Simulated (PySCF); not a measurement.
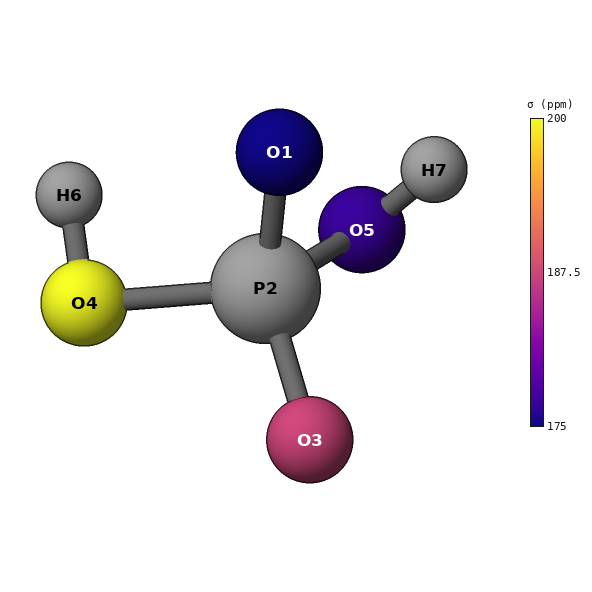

Atoms are coloured by their isotropic NMR shieldings (O only, the others grey). Charge −1, singlet. Geometry: a frame of a GFN2-xTB molecular-dynamics simulation, not a minimum. Level of theory: GIAO PBE0/pcSseg-1 NMR shielding, non-relativistic, gas phase (PySCF 2.14.0).

Give the isotropic NMR shieldings of the O atoms atom by atom.

```tsv
atom	σ (ppm)
O1	175.1
O3	187.4
O4	199.8
O5	177.1
```

The PBE0/pcSseg-1 NMR shielding run behind this (7 atoms in its input) needed 3.9 s (wall time) on one thread of Arm Neoverse V2, with a peak memory of 0.47 GiB. The host was shared with other jobs, which can slow a run.
